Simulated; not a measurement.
**CH5AlClNO: density, localisation and related maps**

```csv
atom,x (Å),y (Å),z (Å)
Al,-0.7526,-0.8200,-0.5081
O,-0.6401,-1.9511,-1.7631
N,0.6398,0.1840,-0.1190
C,0.7630,1.1938,0.9062
H,1.4903,0.0663,-0.6607
Cl,-2.5191,-0.5780,0.6095
H,-1.3379,-2.5315,-2.0682
H,0.9911,2.1942,0.4942
H,1.5484,0.9567,1.6476
H,-0.1830,1.2856,1.4617
```

Level of theory: RKS PBE0-D4/def2-SVP.

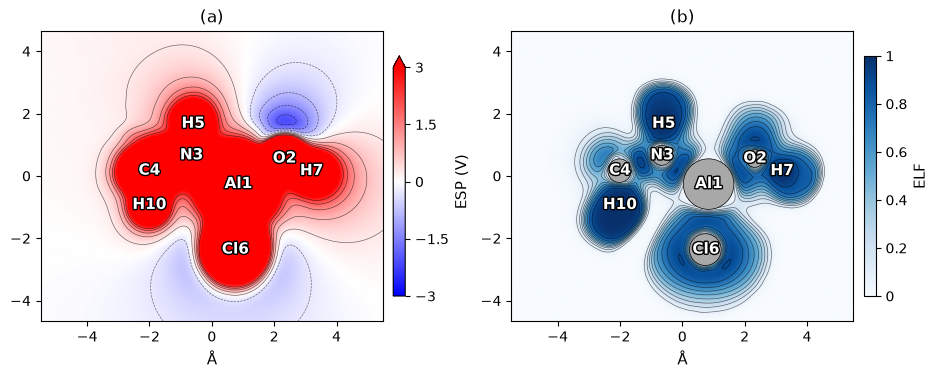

Figure 1. (a) electrostatic potential; (b) ELF on the plane of atoms Al1, O2 and H7. Grey discs cover the atomic cores in the ELF map.

**What does the map show?**

- The plane passes through Al, O, N, C, H and Cl nuclei.
- C–N (1.44 Å): the ELF peaks at about 0.95 between the atoms (localised, covalent bonding).
- Al–O (1.69 Å): the ELF peaks at about 0.85 in the valence shell of O, 0.6 Å from its nucleus, and is about 0.40 at the midpoint.
- Al–N (1.76 Å): the ELF peaks at about 0.90 in the valence shell of N, 0.7 Å from its nucleus, and is about 0.60 at the midpoint.
- Al–Cl (2.10 Å): the ELF peaks at about 0.90 in the valence shell of Cl, 0.9 Å from its nucleus, and is about 0.80 at the midpoint.
- O–H (0.96 Å): the ELF climbs to about 1 towards the hydrogen, as it does in any bond to H (a covalent bond by its length).
- The ELF also peaks beside Cl6 and O2, away from the bonds: lone-pair regions.
- In this plane, outside the dense part of the molecule, the potential is most negative (−2.1 V) near O2.

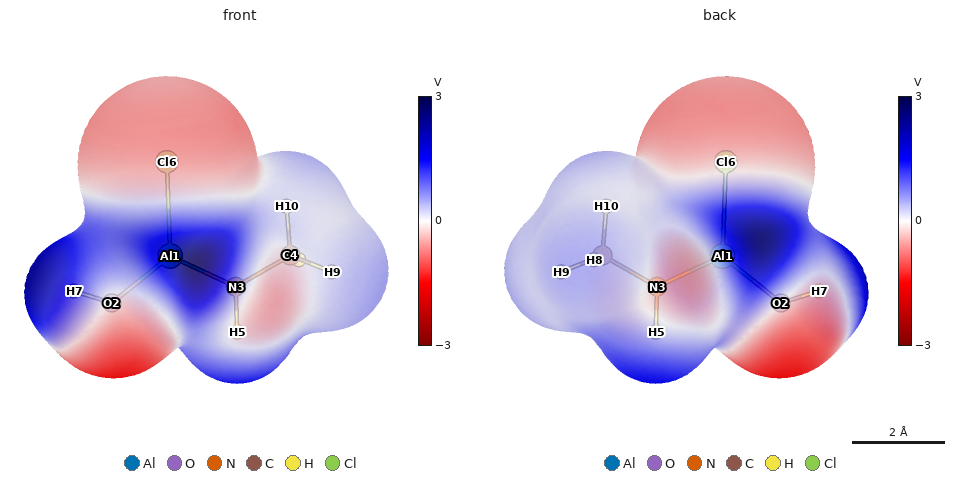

Figure 2. The electrostatic potential painted on the density surface at 0.002 e/bohr³, seen from the front and from behind; the colour scale runs from red (negative) to blue (positive).

**Where is the surface potential most negative and most positive?**

The most negative region (about −1.4 V) lies over O2, the most positive (about +2.7 V) over Al1. O2 is a likely acceptor of a hydrogen bond.

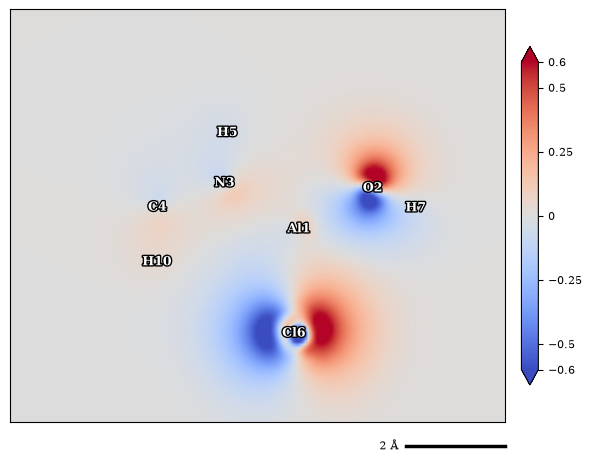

Figure 3. The HOMO−1 on the plane of atoms N3, Al1 and Cl6 (values in Å⁻³ᐟ²; the overall sign is arbitrary).

**Describe this orbital and give its energy.**

It lies mainly on Cl6 (about 75 %) and O2 (about 20 %); largely a lone pair of Cl6. Its energy is −8.83 eV.

Timing: the PBE0-D4/def2-SVP relaxation behind this (10 atoms in its input) took 48 s of wall time on 2 threads of Intel Xeon Platinum 8488C (Sapphire Rapids), with a peak memory of 0.23 GiB. Command: `dft run input.yaml --threads 2 --pin off --max-ram 3072MiB --backend cpu --events-out ev --progress --plain --runs-dir out`. The host was shared, so the time is rough. The program was a development build.
